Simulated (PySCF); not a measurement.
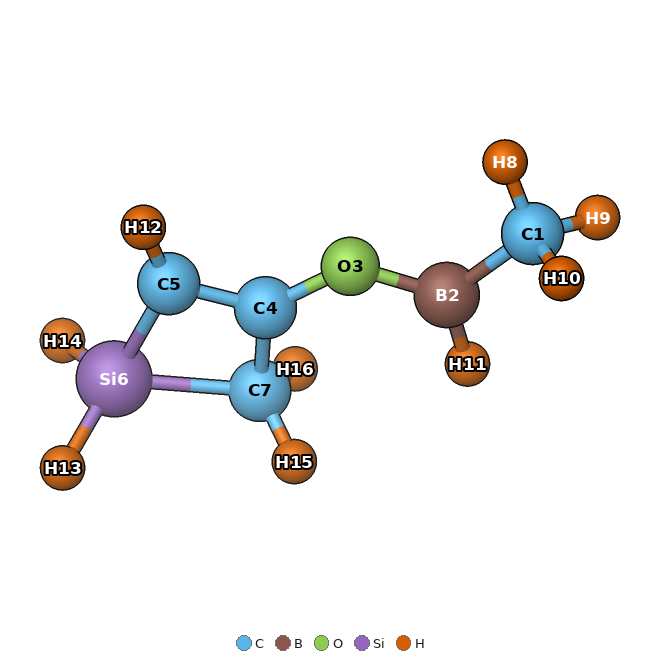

The computed structure is the end point of a GFN2-xTB optimisation. No frequency run is at hand to confirm it as a minimum. Electric field gradients from the ground-state density, B3LYP/pcJ-1 (PySCF 2.14.0), non-relativistic apart from any core potentials.

Give the largest field-gradient component, the quadrupole coupling constant and the asymmetry for 11B at B2 (Q = 40.59 mb), 17O at O3 (Q = −25.6 mb), 2H at H8 (Q = 2.86 mb), 2H at H9 (Q = 2.86 mb).

| atom | V_zz (a.u.) | e²qQ/h (MHz) | η |
| --- | --- | --- | --- |
| B2 | 0.445 | 4.24 | 0.44 |
| O3 | 1.338 | −8.05 | 0.61 |
| H8 | 0.310 | 0.209 | 0.02 |
| H9 | 0.311 | 0.209 | 0.01 |

The geometry is semi-empirical. Around B, Si such bond lengths and angles can be off by a tenth of an ångström or more and by several degrees, and values that hang on the shape move with them.

The B3LYP/pcJ-1 indirect spin-spin coupling run behind this (16 atoms in its input) needed 97 s of wall time on one thread of Arm Neoverse V1, with a peak memory of 1.1 GiB. The host was shared with other jobs.
